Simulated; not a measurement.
**W₃Si₂: single-point calculation**

The run: single-point calculation of W₃Si₂ (5 atoms in the cell). Method and program: DFT, PBE, plane waves, PAW, no spin polarisation.

The structure was made by swapping elements on the sites of another compound; it need not be a known phase.

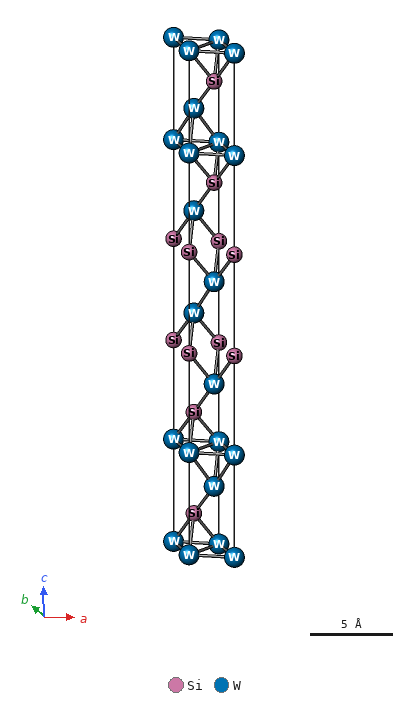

The input geometry (ball-and-stick view of the cell 3 times as large as that of the calculation, set on its symmetry axes, seen slightly off an axis).

**Summary**

```json
{"quantity": "outcome", "value": "converged"}
{"quantity": "space group (tolerance 0.01 Å)", "value": "R-3m (166)"}
{"quantity": "electrons treated", "value": "50"}
{"quantity": "free energy", "value": "−32424.9635 eV"}
{"quantity": "Fermi energy", "value": "18.210 eV"}
{"quantity": "gap on the k-point mesh", "value": "none (metallic)"}
{"quantity": "pressure", "value": "0.01 GPa"}
{"quantity": "largest force (length of the vector)", "value": "0.004 eV/Å"}
{"quantity": "hardware", "value": "1 thread of Arm Neoverse V2, 128 GiB of memory available, shared host"}
{"quantity": "wall time", "value": "63 s"}
{"quantity": "peak memory", "value": "1 GiB"}
```

**Remarks**

Settings chosen away from the usual ones: scf.algorithm set to density_mixing. Spin–orbit coupling is left out, which matters for W.

**Input**
```yaml
crystal:
  lattice:
    - [1.4150869536, 0.8170008336, 10.8509805326]
    - [-1.4150869536, 0.8170008336, 10.8509805326]
    - [0.0, -1.6340016671, 10.8509805326]
  atoms:
    - { symbol: Si, position: [0.3995634192, 0.3995634192, 0.3995634192] }
    - { symbol: Si, position: [0.6004365808, 0.6004365808, 0.6004365808] }
    - { symbol: W, position: [0.0, 0.0, 0.0] }
    - { symbol: W, position: [0.2029537281, 0.2029537281, 0.2029537281] }
    - { symbol: W, position: [0.7970462719, 0.7970462719, 0.7970462719] }
basis:
  ecutwfc: 420
kpoints:
  mp_grid: { grid: [18, 18, 18] }
hamiltonian:
  xc: pbe
scf:
  occupations: { method: gaussian, width: 0.1 }
  algorithm: density_mixing
output:
  forces: true
  eigenvalues: true
  stress: true
```

Command:
```bash
dft run input.yaml --threads 1 --pin off --max-ram 2560MiB --backend cpu --events-out ev --progress --plain --runs-dir out
```

**Log**
```
basis.fft_grid_basis auto: the FFT boxes are laid along the combinations [[1, 0, -1], [0, 1, -1], [0, 0, 1]] of the cell's own vectors, 2.830, 2.830 and 10.973 Å long. The dense box has 20×20×75 points. Along the cell's own vectors, as sized, it would have 75×75×75, 14.06 times as many. Of the 12 symmetry operations that the crystal satisfies within crystal.symmetry.tolerance (time reversal apart; of a slab, those that keep its plane) the dense box along the cell's own vectors carries 12, and the one as laid loses 8 of those. basis.fft_grid_basis: typed keeps the cell's own vectors: state it where this run's energies or levels are differenced outside the engine with another run's, or held beside a run that keeps those vectors.
Engine: dft, aarch64-unknown-linux-gnu
Pseudopotentials: kind: paw
Pseudopotential: Si, paw, valence charge 4, recommended cutoff 420 eV (normal), Si.paw
Pseudopotential: W, paw, valence charge 14, recommended cutoff 420 eV (normal), W.paw
Functional definition: PBE
  parameter kappa = 0.804
  parameter beta = 0.06672455060314922
  exchange = pbe_x(kappa = kappa, mu = beta*pi^2/3)
  correlation = pbe_c(beta = beta)
Crystal: 5 atoms, lattice volume = 75.271 Å³
Basis set: ecut = 420 eV, 1489 PW (Γ), FFT grids on a1−a3, a2−a3, a3, exchange–correlation on 40×40×150 points (8 copies of the dense FFT grid, shifted against one another)
Bands: 30, of which v1, the nominal top of the filled ones, is band 25 counted from 1 (24 counted from 0)
Symmetry: 12 space group operations
Space group: R-3m (ITA 166), of the structure as read, at distance tolerance 4.2e-5 Å
k-points: 580 of 5832
Non-local potential: Si, projectors of the file, l = 0: 2, l = 1: 2, l = 2: 2
Non-local potential: W, projectors of the file, l = 0: 3, l = 1: 2, l = 2: 2, l = 3: 1
PAW form: soft (Blöchl's): semilocal exchange-correlation on the pseudo side does not see the compensation charge
PAW one-centre angular grid: Si, 110 points (default); XC on 64 Gauss nodes
PAW one-centre angular grid: W, 590 points (default); XC on 64 Gauss nodes
Initial density: superposition of atomic densities (neutral atoms: chi_scale 0, normalization atom), corrected by the library's trained network
Initial wavefunctions: pseudopotential atomic-orbital guess
Functional: x = pbe(κ = 0.804, μ = 0.2195149727645171), c = pbe(β = 0.06672455060314922)
SCF iter   1: F=—  HF=-32424.968088 eV  |F-HF|=—  |Δ(HF+E_count)|=         —  Δρ=5.56e-3  dr2=2.96e-2  ethr=1.77e-3  ⟨swp⟩=5.7  Hψ=76759  notcnv=0
preconditioner: auto → none  [metal: Δε(μ)=0.001 eV  Ē_g=5.417 eV  σ=0.100 eV  W_gap=0.01  n_scr=8 (ndim 8)  ℏωp=21.8 eV  f_vac=0.000  D(μ)=3.28/eV (n_scr^D=32)  sad-step TF]
SCF iter   2: F=—  HF=-32424.965324 eV  |F-HF|=—  |Δ(HF+E_count)|=   2.76e-3  Δρ=3.30e-3  dr2=2.11e-2  ethr=5.92e-5  ⟨swp⟩=1.0  Hψ=22042  notcnv=0
SCF iter   3: F=—  HF=-32424.963964 eV  |F-HF|=—  |Δ(HF+E_count)|=   1.36e-3  Δρ=8.56e-4  dr2=3.34e-3  ethr=4.23e-5  ⟨swp⟩=2.2  Hψ=22674  notcnv=0
SCF iter   4: F=—  HF=-32424.963643 eV  |F-HF|=—  |Δ(HF+E_count)|=   3.21e-4  Δρ=3.69e-4  dr2=4.63e-4  ethr=6.67e-6  ⟨swp⟩=2.0  Hψ=24129  notcnv=0
SCF iter   5: F=—  HF=-32424.963557 eV  |F-HF|=—  |Δ(HF+E_count)|=   8.57e-5  Δρ=1.42e-4  dr2=9.56e-5  ethr=9.26e-7  ⟨swp⟩=2.0  Hψ=23971  notcnv=0
SCF iter   6: F=—  HF=-32424.963547 eV  |F-HF|=—  |Δ(HF+E_count)|=   1.01e-5  Δρ=3.74e-5  dr2=5.41e-7  ethr=1.91e-7  ⟨swp⟩=1.0  Hψ=17366  notcnv=0
SCF iter   7: F=-32424.963547 eV  HF=-32424.963547 eV  |F-HF|=6.83e-9  |Δ(HF+E_count)|=   4.89e-8  Δρ=1.15e-5  dr2=4.99e-8  ethr=2.00e-10  ⟨swp⟩=6.7  Hψ=73418  notcnv=0
SCF 1 converged in 7 iterations: F = -32424.963547 eV  dr2 = 4.99e-8
  greatest PAW one-centre occupation: 1.000 electrons in one spin orbital (limit 2), on the W atom at site 4 (counted from 0), in its partial waves of l = 0
```

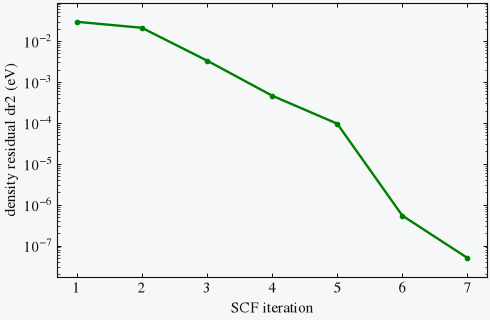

Convergence of the self-consistent field: density residual dr2 against the SCF iteration. The residual falls at every step.

```
SCF converged after 7 iterations
Free energy (F): -32424.963547 eV
Harris-Foulkes:  -32424.963547 eV  (|F-HF|=6.83e-9)
Internal energy: -32424.946744 eV  (E = F + TS)
E sigma→0 (E₀):  -32424.955146 eV
Entropy (-TS):   -0.016803 eV (-3.361 meV/atom)
Fermi energy:    18.209589 eV
--- Per-component energies (eV) ---
  E_band       = -316.064823
  E_kinetic    = 1437.006010
  E_local      = -2996.717600  (includes V_loc(G=0)·N_el)
  E_nonlocal   = 52.417471
  E_hartree    = 1192.265655
  E_xc         = -913.469106
  E_vxc        = -813.102157  (∫ρ·V_xc dr)
  E_paw        = -26713.032011  (= ΣΔE_a)
  E_vpaw       = -380.195295  (= ΣTr[D̂ρ^β])
  E_aug_tail   = -0.000150  (compensation charges beyond the density's cutoff)
  E_ewald      = -4483.417012
  E_smearing   = -0.016803  (= −TS)
  E_closure    = -0.000000  (closes the sum)
  Σ components = -32424.963547   (vs F -32424.963547, Δ=0.00e0)
--- Forces (eV/Å), atoms counted from 1 ---
  atom   1  Si     0.00000000     0.00000000     0.00306430
  atom   2  Si     0.00000000    -0.00000000    -0.00306430
  atom   3  W      0.00000000     0.00000000     0.00000000
  atom   4  W     -0.00000000     0.00000000     0.00399557
  atom   5  W      0.00000000    -0.00000000    -0.00399557
  max |Σ_I F_I| component: 5.78e-18 eV/Å
--- Stress (GPa, compression-positive) ---
       -0.006793      -0.000000       0.000000
       -0.000000      -0.006793       0.000000
        0.000000       0.000000       0.040157
  P = ⅓ Tr σ = 0.0089 GPa (0.089 kbar)
--- Band table (eV; the first three rows and the last of 580) ---
  k-point 0: bands = ["-55.6232", "-55.4521", "-55.4037", "-20.0432", "-20.0101", "-19.5013", "-19.4034", "-19.4034", "-19.2475", "-19.2475", "-19.1799", "-19.1799", "5.6552", "6.5396", "9.4891", "11.8143", "12.1992", "15.0556", "15.6060", "16.8988", "17.5709", "17.5709", "17.6003", "17.6003", "17.8036", "17.8036", "20.2320", "20.2320", "20.4128", "20.4128"]
  k-point 1: bands = ["-55.6208", "-55.4494", "-55.4017", "-20.0359", "-20.0055", "-19.5041", "-19.4339", "-19.4103", "-19.2740", "-19.2555", "-19.2098", "-19.1858", "5.7387", "6.6042", "9.6102", "11.9133", "12.3146", "15.0392", "15.6467", "16.8200", "17.4287", "17.4759", "17.6778", "17.7017", "17.7115", "17.9006", "20.1134", "20.1212", "20.1940", "20.3551"]
  k-point 2: bands = ["-55.6140", "-55.4416", "-55.3958", "-20.0150", "-19.9922", "-19.5212", "-19.5185", "-19.4303", "-19.3442", "-19.2942", "-19.2782", "-19.2030", "5.9859", "6.7962", "9.9624", "12.1865", "12.6422", "14.9957", "15.7252", "16.6282", "17.0602", "17.1602", "17.4360", "17.9911", "18.0397", "18.1791", "19.6706", "19.8388", "19.8473", "20.2062"]
  k-point 579: bands = ["-55.6232", "-55.4521", "-55.4037", "-20.0440", "-20.0093", "-19.5014", "-19.4034", "-19.4034", "-19.2475", "-19.2475", "-19.1799", "-19.1799", "5.7782", "6.3145", "10.3166", "10.5493", "12.6696", "15.2954", "15.4869", "16.9003", "17.5656", "17.5656", "17.6107", "17.6107", "17.7971", "17.7971", "20.3190", "20.3190", "20.3198", "20.3198"]
```
